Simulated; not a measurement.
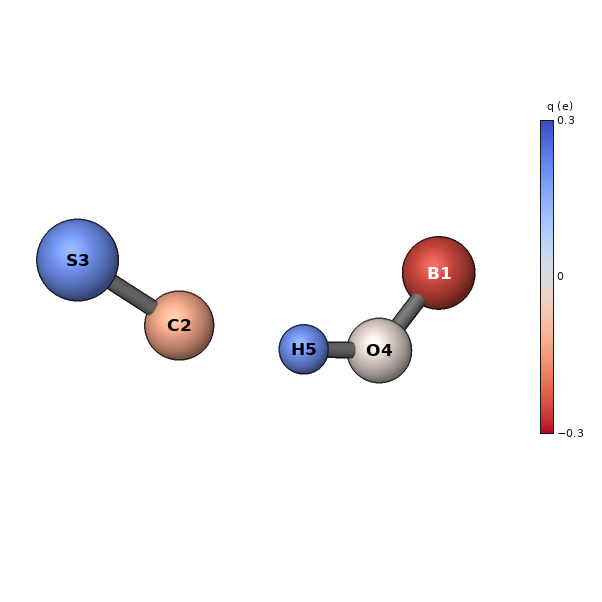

Atoms are coloured by their Mulliken charges. Computed geometry: PBE-D4/def2-SVP optimisation. No frequency run is at hand to confirm it as a minimum. Properties computed with RKS PBE-D4/def2-SVP.

Give the Mulliken charges atom by atom.

```json
{"atom": "B1", "value (e)": "−0.25"}
{"atom": "C2", "value (e)": "−0.12"}
{"atom": "S3", "value (e)": "0.20"}
{"atom": "O4", "value (e)": "−0.02"}
{"atom": "H5", "value (e)": "0.20"}
```

Mulliken values depend strongly on the basis set and can even reverse the polarity of a bond.

The run behind this (5 atoms in its input) needed 19 s of wall time on 2 threads of Arm Neoverse V2. The host was shared, and the program was a development build.
